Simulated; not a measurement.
## Stack of honeycomb ZnO under 2H-WS2, shifted by two thirds of the diagonal in a perpendicular field

What dipole does a perpendicular field induce in the stack of honeycomb ZnO under 2H-WS2, shifted by two thirds of the diagonal, and does the gap follow? A positive field points along +c.

Method: plane-wave DFT, PBE-D3(BJ), built-in PAW.

## 1. The structure

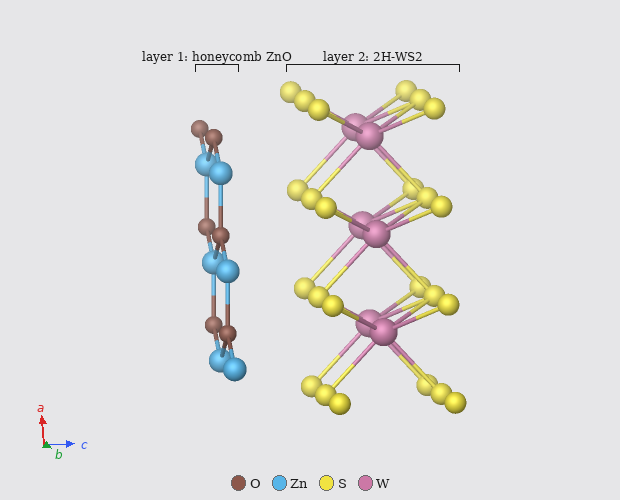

The starting structure, seen from the side, with the c axis across the page (oxygen brown, zinc blue, sulfur yellow, tungsten pink). 3×2×1 cells are drawn. Bonds to atoms that aren't drawn are left out. Some periodic images of atoms are drawn too.

The cell holds 5 atoms: 1 O, 1 Zn, 2 S and 1 W. Its edges and angles: a = 3.235 Å, b = 3.235 Å, c = 43.826 Å, α = 90.0°, β = 90.0°, γ = 120.0°. Regions: layer 1: honeycomb ZnO, 2 atoms (1 O and 1 Zn); layer 2: 2H-WS2, 3 atoms (2 S and 1 W). Vacuum lies along c.

## 2. Relaxation

The starting cell is a guess, so the in-plane lattice and the atoms are relaxed first, with the slab cut off from its images along the normal.

input.yaml

```yaml
crystal:
  lattice:
    - [3.235, 0.0, 0.0]
    - [-1.6175, 2.8015921812, 0.0]
    - [0.0, 0.0, 43.8256202305]
  atoms:
    - { symbol: O, position: [0.6666666667, 0.3333333333, 0.426691052] }
    - { symbol: Zn, position: [0.3333333333, 0.6666666667, 0.426691052] }
    - { symbol: S, position: [0.0, 0.0, 0.4940032767] }
    - { symbol: W, position: [0.6666666667, 0.3333333333, 0.5336561124] }
    - { symbol: S, position: [0.0, 0.0, 0.573308948] }
  periodic: [true, true, false]
kpoints:
  mp_grid: { grid: [12, 12, 1] }
hamiltonian:
  xc: pbe
  dispersion: d3bj
scf:
  occupations: { method: fermi_dirac, width: 0.05 }
  convergence: { dr2_threshold: 1.0e-09 }
relax:
  f_tol: 0.004
  max_steps: 90
  cell: {}
output:
  write_potential: true
  write_density: true
  volumetric_format: npy
```

Started as:

```
dft run input.yaml --threads 2 --pin off --max-ram 4096MiB --backend cpu --events-out ev --progress --plain --runs-dir out
```

Numbers of over 12 decimals in the logs are rounded to 6 here.

The log of the run:

```text
Warning: relax.cell: scf.convergence.dr2_threshold = 1e-9 eV is looser than the 1.85321774257e-10 eV advised for a relaxation that steers and ends on the stress (1e-10 eV for each atom of the cell: 5, times the square of relax.cell.stress_2d_tol = 0.05 N/m over 16.4 Å (the atoms' height at the walk's start and 5 Å past either face), 3.044e-2 GPa, over a crystal's default 0.05). What an SCF threshold leaves in a stress goes as its square root, and in the free energy as the threshold itself, and one threshold admits the most on a small cell: [figures from the program's tests cut] Set scf.convergence.dr2_threshold to 1.85321774257e-10 eV or tighter. [rest of the remark cut]
Engine: dft, aarch64-unknown-linux-gnu
Pseudopotentials: kind: paw
Pseudopotential: O, paw, valence charge 6, recommended cutoff 420 eV (normal), O.paw
Pseudopotential: Zn, paw, valence charge 12, recommended cutoff 420 eV (normal), Zn.paw
Pseudopotential: S, paw, valence charge 6, recommended cutoff 420 eV (normal), S.paw
Pseudopotential: W, paw, valence charge 14, recommended cutoff 420 eV (normal), W.paw
Functional definition: PBE
  parameter kappa = 0.804
  parameter beta = 0.066725
  exchange = pbe_x(kappa = kappa, mu = beta*pi^2/3)
  correlation = pbe_c(beta = beta)
Crystal: 5 atoms, lattice volume = 397.198 Å³
Basis set: ecut = 420 eV, 7911 PW (Γ), exchange–correlation on 48×48×600 points (8 copies of the dense FFT grid, shifted against one another)
Bands: 27, of which v1, the nominal top of the filled ones, is band 22 counted from 1 (21 counted from 0)
Symmetry: 6 space group operations
Space group: P3m1 (ITA 156), of the structure as read, at distance tolerance 7.4e-5 Å
k-points: 19 of 144 (time reversal used)
Non-local potential: O, projectors of the file, l = 0: 2, l = 1: 2, l = 2: 1
Non-local potential: Zn, projectors of the file, l = 0: 2, l = 1: 2, l = 2: 3, l = 3: 1
Non-local potential: S, projectors of the file, l = 0: 2, l = 1: 2, l = 2: 2
Non-local potential: W, projectors of the file, l = 0: 3, l = 1: 2, l = 2: 2, l = 3: 1
PAW form: soft (Blöchl's): semilocal exchange-correlation on the pseudo side does not see the compensation charge
PAW one-centre angular grid: O, 110 points (default); XC on 64 Gauss nodes
PAW one-centre angular grid: Zn, 590 points (default); XC on 64 Gauss nodes
PAW one-centre angular grid: S, 110 points (default); XC on 64 Gauss nodes
PAW one-centre angular grid: W, 590 points (default); XC on 64 Gauss nodes
Initial density: superposition of atomic densities (neutral atoms: chi_scale 0, normalization atom), corrected by the library's trained network
Initial wavefunctions: pseudopotential atomic-orbital guess
Functional: x = pbe(κ = 0.804, μ = 0.219515), c = pbe(β = 0.066725)
SCF iter   1: F=—  HF=-16078.499701 eV  |F-HF|=—  |Δ(HF+E_count)|=         —  Δρ=2.33e-3  dr2=2.87e-2  ethr=1.77e-3  ⟨swp⟩=14.5  Hψ=4104  notcnv=0
preconditioner: auto → Resta (q_TF=auto, 1.891 Å⁻¹)  ε∞=2.7  [insulator: Δε(μ)=1.438 eV  Ē_g=8.512 eV  σ=0.050 eV  W_gap=1.00  n_scr=26 (ndim 8)  ℏωp=11.2 eV  f_vac=0.767  D(μ)=0.00/eV (n_scr^D=0)  ε∞_Penn≈2.7  vacuum switching on, ρ_ref=5.3e-3 e/Å³]
SCF iter   2: F=—  HF=-16078.501489 eV  |F-HF|=—  |Δ(HF+E_count)|=   1.79e-3  Δρ=1.23e-3  dr2=5.49e-3  ethr=6.53e-5  ⟨swp⟩=4.0  Hψ=1473  notcnv=0  defer=4
SCF iter   3: F=—  HF=-16078.503443 eV  |F-HF|=—  |Δ(HF+E_count)|=   1.95e-3  Δρ=7.70e-4  dr2=3.41e-3  ethr=1.25e-5  ⟨swp⟩=2.9  Hψ=1060  notcnv=0  defer=4
SCF iter   4: F=—  HF=-16078.503329 eV  |F-HF|=—  |Δ(HF+E_count)|=   1.14e-4  Δρ=3.02e-4  dr2=9.64e-4  ethr=7.75e-6  ⟨swp⟩=2.7  Hψ=995  notcnv=0  defer=4
SCF iter   5: F=—  HF=-16078.503254 eV  |F-HF|=—  |Δ(HF+E_count)|=   7.51e-5  Δρ=1.29e-4  dr2=5.41e-5  ethr=2.19e-6  ⟨swp⟩=2.6  Hψ=833  notcnv=0  defer=4
SCF iter   6: F=—  HF=-16078.503343 eV  |F-HF|=—  |Δ(HF+E_count)|=   8.88e-5  Δρ=4.39e-5  dr2=1.02e-5  ethr=1.23e-7  ⟨swp⟩=3.3  Hψ=1151  notcnv=0  defer=4
SCF iter   7: F=—  HF=-16078.503346 eV  |F-HF|=—  |Δ(HF+E_count)|=   2.66e-6  Δρ=2.82e-5  dr2=1.88e-5  ethr=2.32e-8  ⟨swp⟩=2.7  Hψ=980  notcnv=0  defer=4
SCF iter   8: F=—  HF=-16078.503346 eV  |F-HF|=—  |Δ(HF+E_count)|=   2.62e-7  Δρ=1.21e-5  dr2=1.29e-6  ethr=2.32e-8  ⟨swp⟩=2.6  Hψ=763  notcnv=0  defer=4
SCF iter   9: F=—  HF=-16078.503199 eV  |F-HF|=—  |Δ(HF+E_count)|=   1.47e-4  Δρ=5.55e-6  dr2=1.17e-7  ethr=2.94e-9  ⟨swp⟩=2.9  Hψ=1017  notcnv=0  defer=4
SCF iter  10: F=—  HF=-16078.503199 eV  |F-HF|=—  |Δ(HF+E_count)|=   1.24e-7  Δρ=1.57e-6  dr2=1.04e-8  ethr=2.66e-10  ⟨swp⟩=3.0  Hψ=1011  notcnv=0  defer=4
SCF iter  11: F=-16078.503199 eV  HF=-16078.503199 eV  |F-HF|=8.80e-10  |Δ(HF+E_count)|=   3.59e-8  Δρ=3.85e-7  dr2=6.01e-10  ethr=2.27e-12  ⟨swp⟩=10.6  Hψ=5179  notcnv=0
SCF 1 converged in 11 iterations: F = -16078.503199 eV  dr2 = 6.01e-10
  greatest PAW one-centre occupation: 1.000 electrons in one spin orbital (limit 2), on the W atom at site 3 (counted from 0), in its partial waves of l = 0
relax step   1: F+E_penalty+E_count = -16078.50319904 eV  Δ(F+E_penalty+E_count) = +0.000e0 eV  max|allowed force component| = 2.865e0 eV/Å  Δτ_max = 0.0000 Å  P = -7.423 N/m  Ω = 397.198 Å³  fix = [c, alpha, beta]  reactions: c -0.000 N/m  (11 SCF iters, accepted)
Crystal: 5 atoms, lattice volume = 394.872 Å³
Basis set: ecut = 420 eV, 7875 PW (Γ), exchange–correlation on 48×48×600 points (8 copies of the dense FFT grid, shifted against one another)
Initial density: handed on by an earlier stage of this run
Initial wavefunctions: those handed on with the density
iter 1 solved again at ethr=4.03e-4 eV; its pass at ethr=3.10e-3 eV (dr2=1.77e-1 eV) is discarded
SCF iter   1: F=—  HF=-16079.140385 eV  |F-HF|=—  |Δ(HF+E_count)|=         —  Δρ=6.18e-3  dr2=2.36e-1  ethr=4.03e-4  ⟨swp⟩=2.2  Hψ=4234  notcnv=0
eigensolver tolerance schedule calibrated: the retry pair's looser diagonalisation under-reported the residual by θ = 0.25 (0.28/decade); ethr = c·dr2/N_el runs at the constant in force after the calibration composes with the one it found (an armed cap, an earlier calibration), c = 1.3e-2
preconditioner: auto → Resta (q_TF=auto, 1.893 Å⁻¹)  ε∞=2.6  [insulator: Δε(μ)=0.798 eV  Ē_g=8.802 eV  σ=0.050 eV  W_gap=1.00  n_scr=26 (ndim 8)  ℏωp=11.2 eV  f_vac=0.772  D(μ)=0.00/eV (n_scr^D=0)  ε∞_Penn≈2.6  vacuum switching on, ρ_ref=5.6e-3 e/Å³]
SCF iter   2: F=—  HF=-16079.108746 eV  |F-HF|=—  |Δ(HF+E_count)|=   3.16e-2  Δρ=3.31e-3  dr2=9.06e-2  ethr=6.81e-5  ⟨swp⟩=3.9  Hψ=1429  notcnv=0
[...]
SCF iter   9: F=—  HF=-16079.098425 eV  |F-HF|=—  |Δ(HF+E_count)|=   1.41e-4  Δρ=5.50e-6  dr2=1.17e-7  ethr=7.18e-9  ⟨swp⟩=3.3  Hψ=1018  notcnv=0  defer=3
SCF iter  10: F=—  HF=-16079.098425 eV  |F-HF|=—  |Δ(HF+E_count)|=   1.14e-7  Δρ=4.38e-6  dr2=4.85e-8  ethr=2.66e-10  ⟨swp⟩=3.3  Hψ=1199  notcnv=0  defer=3
SCF iter  11: F=—  HF=-16079.098425 eV  |F-HF|=—  |Δ(HF+E_count)|=   1.92e-9  Δρ=1.00e-6  dr2=3.08e-9  ethr=1.10e-10  ⟨swp⟩=2.7  Hψ=914  notcnv=0  defer=4
SCF iter  12: F=-16079.098425 eV  HF=-16079.098425 eV  |F-HF|=7.53e-10  |Δ(HF+E_count)|=   6.30e-9  Δρ=2.97e-7  dr2=2.59e-10  ethr=2.27e-12  ⟨swp⟩=13.2  Hψ=4819  notcnv=0
SCF 3 converged in 12 iterations: F = -16079.098425 eV  dr2 = 2.59e-10
relax step   3: F+E_penalty+E_count = -16079.09842486 eV  Δ(F+E_penalty+E_count) = -7.339e-3 eV  max|allowed force component| = 1.047e-1 eV/Å  Δτ_max = 0.1907 Å  P = -0.271 N/m  Ω = 392.209 Å³  energy of the carried Pulay correction = +1.262e-3 eV  fix = [c, alpha, beta]  reactions: c -0.000 N/m  (12 SCF iters, accepted)
[...]
relax step   4: F+E_penalty+E_count = -16079.10422568 eV  Δ(F+E_penalty+E_count) = -5.801e-3 eV  max|allowed force component| = 3.489e-2 eV/Å  Δτ_max = 0.1147 Å  P = -0.379 N/m  Ω = 392.174 Å³  energy of the carried Pulay correction = +1.271e-3 eV  fix = [c, alpha, beta]  reactions: c -0.000 N/m  (12 SCF iters, accepted)
[...]
relax step   5: F+E_penalty+E_count = -16079.10496893 eV  Δ(F+E_penalty+E_count) = -7.433e-4 eV  max|allowed force component| = 1.282e-2 eV/Å  Δτ_max = 0.0215 Å  P = -0.041 N/m  Ω = 391.618 Å³  energy of the carried Pulay correction = +1.413e-3 eV  fix = [c, alpha, beta]  reactions: c -0.000 N/m  (10 SCF iters, accepted)
[...]
relax step   6: F+E_penalty+E_count = -16079.10504544 eV  Δ(F+E_penalty+E_count) = -7.651e-5 eV  max|allowed force component| = 5.444e-3 eV/Å  Δτ_max = 0.0068 Å  P = +0.012 N/m  Ω = 391.442 Å³  energy of the carried Pulay correction = +1.458e-3 eV  fix = [c, alpha, beta]  reactions: c +0.000 N/m  (9 SCF iters, accepted)
[...]
relax step   7: F+E_penalty+E_count = -16079.10503553 eV  Δ(F+E_penalty+E_count) = +9.912e-6 eV  max|allowed force component| = 2.383e-4 eV/Å  Δτ_max = 0.0007 Å  P = -0.001 N/m  Ω = 391.491 Å³  energy of the carried Pulay correction = +1.445e-3 eV  fix = [c, alpha, beta]  reactions: c -0.000 N/m  (6 SCF iters, accepted)
Initial wavefunctions: pseudopotential atomic-orbital guess (no wavefunctions were taken with the density)
iter 1 solved again at ethr=1.91e-7 eV; its pass at ethr=3.10e-3 eV (dr2=8.40e-5 eV) is discarded
SCF iter   1: F=—  HF=-16079.103733 eV  |F-HF|=—  |Δ(HF+E_count)|=         —  Δρ=2.90e-5  dr2=5.18e-7  ethr=1.91e-7  ⟨swp⟩=6.5  Hψ=7064  notcnv=0
preconditioner: auto → Resta (q_TF=auto, 1.895 Å⁻¹)  ε∞=2.6  [insulator: Δε(μ)=0.876 eV  Ē_g=8.823 eV  σ=0.050 eV  W_gap=1.00  n_scr=26 (ndim 8)  ℏωp=11.3 eV  f_vac=0.775  D(μ)=0.00/eV (n_scr^D=0)  ε∞_Penn≈2.6  vacuum switching on, ρ_ref=5.6e-3 e/Å³]
SCF iter   2: F=—  HF=-16079.103718 eV  |F-HF|=—  |Δ(HF+E_count)|=   1.54e-5  Δρ=1.71e-5  dr2=4.07e-7  ethr=1.18e-9  ⟨swp⟩=4.4  Hψ=1528  notcnv=0
SCF iter   3: F=—  HF=-16079.103718 eV  |F-HF|=—  |Δ(HF+E_count)|=   1.59e-7  Δρ=7.33e-6  dr2=5.92e-8  ethr=9.25e-10  ⟨swp⟩=2.5  Hψ=874  notcnv=0
SCF iter   4: F=—  HF=-16079.103718 eV  |F-HF|=—  |Δ(HF+E_count)|=   1.98e-8  Δρ=6.89e-7  dr2=4.64e-9  ethr=1.35e-10  ⟨swp⟩=3.6  Hψ=1192  notcnv=0
SCF iter   5: F=—  HF=-16079.103718 eV  |F-HF|=—  |Δ(HF+E_count)|=  1.51e-10  Δρ=4.34e-7  dr2=1.92e-9  ethr=2.27e-12  ⟨swp⟩=17.7  Hψ=5319  notcnv=0
SCF iter   6: F=-16079.103718 eV  HF=-16079.103718 eV  |F-HF|=1.67e-10  |Δ(HF+E_count)|=  1.47e-10  Δρ=2.29e-7  dr2=9.67e-11  ethr=2.27e-12  ⟨swp⟩=10.5  Hψ=3659  notcnv=0
SCF 8 converged in 6 iterations: F = -16079.103718 eV  dr2 = 9.67e-11
relax step   8: F+E_penalty+E_count = -16079.10371810 eV  Δ(F+E_penalty+E_count) = +1.317e-3 eV  max|allowed force component| = 2.473e-4 eV/Å  Δτ_max = 0.0000 Å  P = -0.024 N/m  Ω = 391.491 Å³  fix = [c, alpha, beta]  reactions: c -0.000 N/m  stress off target by 2.44e-2 N/m on what of the cell is left free  SCF on the basis re-selected at this cell (its energy is not comparable with the rows above)  (6 SCF iters)
basis re-selected at this cell: Δ(F+E_penalty+E_count) = +1.317e-3 eV, ΔP = -0.023 N/m vs the last step (what re-selecting the basis moved, of the pressure what is left beyond the Pulay correction that the steps carried, after the strain that the cell walked since its last selection, with what the two solves' SCF thresholds leave and, on support functions, any second-order correction that the steps lacked; it is no m [...]
WARN: The output density's exchange-correlation potential varies sharply where the density is thin. Do not read a vacuum level from v_tot or v_xc, or from such a field of the output density. On a cell that repeats whose density bears no net charge and no dipole along the vacuum's axis use v_es (v_loc + v_h of the components); under efield.dipole_correction with no amplitude use v_es + v_field, which holds any externa [...]
SCF converged after 6 iterations
Free energy (F): -16079.103718 eV
Harris-Foulkes:  -16079.103718 eV  (|F-HF|=1.67e-10)
Internal energy: -16079.103713 eV  (E = F + TS)
E sigma→0 (E₀):  -16079.103716 eV
Entropy (-TS):   -0.000005 eV (-0.001 meV/atom)
Fermi energy:    -4.578894 eV
--- Per-component energies (eV) ---
  E_band       = -818.193945
  E_kinetic    = 970.523647
  E_local      = -164227.814452  (includes V_loc(G=0)·N_el)
  E_nonlocal   = 723.168711
  E_hartree    = 81422.949605
  E_xc         = -671.577105
  E_vxc        = -559.095607  (∫ρ·V_xc dr)
  E_paw        = -11751.171431  (= ΣΔE_a)
  E_vpaw       = -570.878203  (= ΣTr[D̂ρ^β])
  E_aug_tail   = 0.002052  (compensation charges beyond the density's cutoff)
  E_ewald      = 77456.151642
  E_disp       = -1.336381  (pairwise vdW)
  E_smearing   = -0.000005  (= −TS)
  E_closure    = -0.000000  (closes the sum)
  Σ components = -16079.103718   (vs F -16079.103718, Δ=0.00e0)
--- Forces (eV/Å), atoms counted from 1 ---
  atom   1  O      0.00000000     0.00000000    -0.00000632
  atom   2  Zn    -0.00000000    -0.00000000    -0.00008906
  atom   3  S     -0.00000000    -0.00000000    -0.00006644
  atom   4  W      0.00000000     0.00000000     0.00024760
  atom   5  S      0.00000000    -0.00000000    -0.00008448
  max |Σ_I F_I| component: 1.30e-6 eV/Å
--- 2D stress c σ (N/m, compression-positive) ---
       -0.024386       0.000000      -0.000000
        0.000000      -0.024386       0.000000
       -0.000000       0.000000      -0.000000
  P = ½ c Tr σ = -0.0244 N/m
--- Band table (eV; the first three rows and the last of 19) ---
  k-point 0: bands = [... 18 lower, -7.2674, -5.7136, -5.0217, -5.0217, -3.0224, -3.0224, -2.8301, -2.8301, ... 1 higher]
  k-point 1: bands = [... 18 lower, -7.0398, -5.8239, -5.3466, -5.1526, -3.1719, -3.0968, -2.9315, -2.8105, ... 1 higher]
  k-point 2: bands = [... 18 lower, -6.9571, -6.2819, -5.9692, -5.5094, -3.4443, -3.1492, -3.1074, -2.3236, ... 1 higher]
  k-point 18: bands = [... 18 lower, -8.8964, -8.0647, -5.9698, -5.8509, -4.1459, -2.5416, -1.8582, -0.4554, ... 1 higher]
  the weakly bound empty levels are not read free of the cell's end (no_gap_told)
--- Relaxed structure (7 steps of the walk, 7 accepted, 1 SCFs on fresh bases) ---
  F+E_penalty+E_count = -16079.10371810 eV   max|allowed force component| = 2.473e-4 eV/Å   (the final SCF, on the basis selected at the relaxed cell)
  cell:  # Å, volume = 391.4914 Å³
    - [3.211676, 0, 0]
    - [-1.605838, 2.781393, 0]
    - [0, 0, 43.8256202305]
  atoms:
    - { symbol: O, position: [0.666667, 0.333333, 0.428545] }
    - { symbol: Zn, position: [0.333333, 0.666667, 0.429476] }
    - { symbol: S, position: [-2.8125879152070167e-17, -1.4802973661453225e-17, 0.496587] }
    - { symbol: W, position: [0.666667, 0.333333, 0.532101] }
    - { symbol: S, position: [-4.467050939886964e-17, -1.480297366145323e-17, 0.567642] }
```

Run time: 3.1 min. Hardware: 2 threads of Arm Neoverse N1, shared host; peak memory 0.64 GiB; 6.1 min of CPU time.

Relaxation path:

```tsv
step	energy less that of the first step (eV)	largest force component (eV/Å)	volume (Å³)
1	0.0000	2.8655	397.20
2	-0.5879	0.2577	394.87
3	-0.5952	0.1047	392.21
4	-0.6010	0.0349	392.17
5	-0.6018	0.0128	391.62
6	-0.6018	0.0054	391.44
7	-0.6018	0.0002	391.49
8*	-0.6005	0.0002	391.49
```

Relaxation steps marked * repeat the geometry before them on a plane-wave basis chosen anew for their cell, so energy and pressure can jump there.

Forces are held to the 6 operations that the run works with; a distortion that breaks them can't arise in this run.

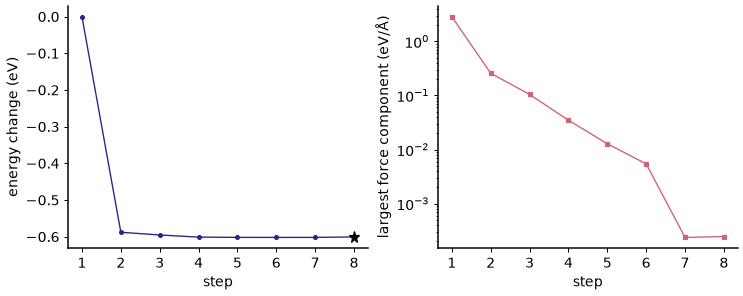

Energy and largest force along the relaxation. Stars mark steps on a basis chosen anew.

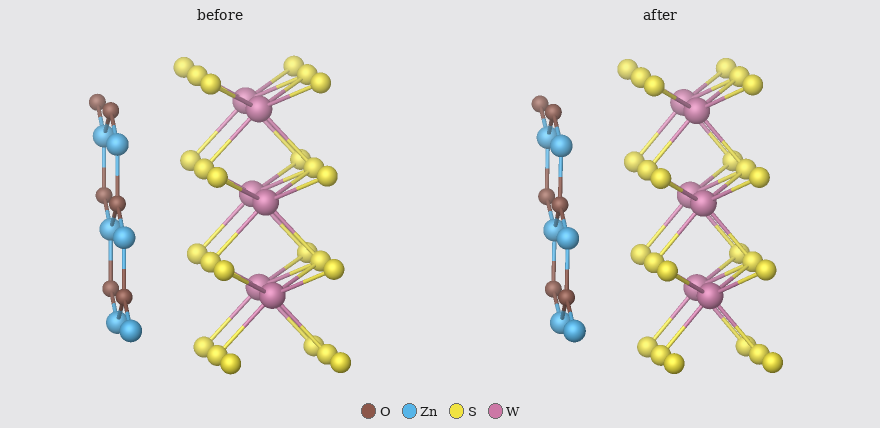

The structure before and after the relaxation, drawn at the same scale. Bonds to atoms that aren't drawn are left out.

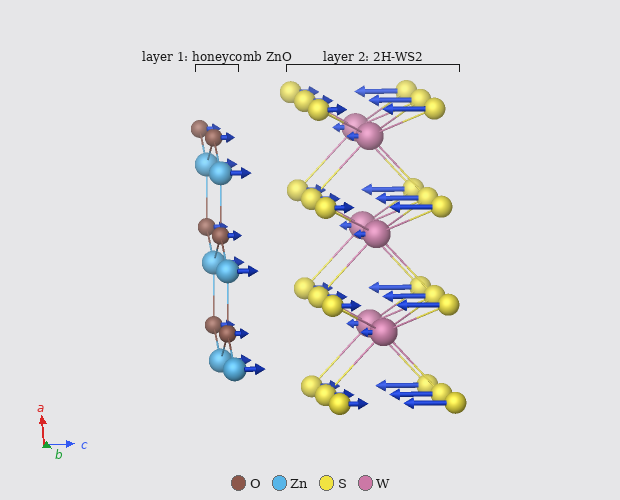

Displacements in the relaxation, exaggerated, measured against the changing cell; the longest in the cell stands for 0.25 Å. Bonds to atoms that aren't drawn are left out. 3×2×1 cells are drawn. Some periodic images of atoms are drawn too.

```tsv
cell as run	before	after	change
a (Å)	3.235	3.212	-0.7 %
b (Å)	3.235	3.212	-0.7 %
```

The atoms that moved most (Å, along periodic axes as changes of fractional coordinates times the final cell, across vacuum about the mean position):

```tsv
atom	dx	dy	dz	length
S5	0.000	0.000	-0.248	0.248
Zn2	0.000	0.000	0.122	0.122
S3	0.000	0.000	0.113	0.113
O1	0.000	0.000	0.081	0.081
W4	0.000	0.000	-0.068	0.068
```

Final coordinates:

```xyz
5
Lattice="3.2117 0.0000 0.0000 -1.6058 2.7814 0.0000 0.0000 0.0000 43.8256" Properties=species:S:1:pos:R:3
O     1.6058    0.9271   18.7812
Zn    0.0000    1.8543   18.8220
S     0.0000    0.0000   21.7632
W     1.6058    0.9271   23.3196
S     0.0000    0.0000   24.8773
```

The lattice constant a goes from 3.235 to 3.212 Å.

(Part 1 of 2 ends here.)

[Logs are printed without paths, hosts, clocks, repeated set-up lines and the standing remarks that a program may print on its own settings, such as how far it seeks lower states.]

[Hosts, paths, dates, database ids (printed as entryN), source tags and the programs' standing remarks are cut or masked in the printed files.]

[Maps of the electrostatic potential energy from the program leave out the sawtooth potential of an applied field or a dipole correction, so their vacuum need not be flat; planar profiles and work functions include it.]
